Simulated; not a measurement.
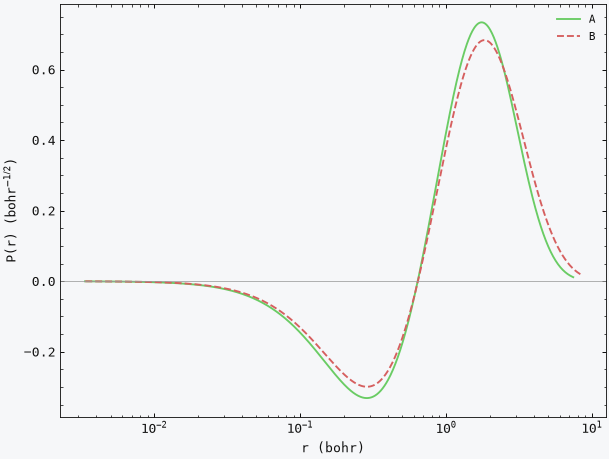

Two charge states of phosphorus were computed: P in [Ne] 3s2 3p3 (3p: 2 up, 1 down); P⁺ in [Ne] 3s2 3p2 (high spin). Theory: scalar-relativistic Kohn-Sham, PBEsol, spin-polarised, spherical densities, point nucleus (computed with the in-house radial solver).

The plot shows P(r) = r R(r) of the 3p up orbital in both runs (large components where relativistic).

Question: Assign A and B.

Answer: A is P⁺ in [Ne] 3s2 3p2 (high spin) (⟨r⟩ = 2.11 bohr, eigenvalue −15.0 eV); B is P in [Ne] 3s2 3p3 (3p: 2 up, 1 down) (⟨r⟩ = 2.35 bohr, eigenvalue −5.83 eV). Fewer electrons screen less, so the orbital shrinks.

Timing: of two timed runs behind this, the shorter took 0.11 s of wall time and the longer 0.13 s, on one thread (processor not recorded).
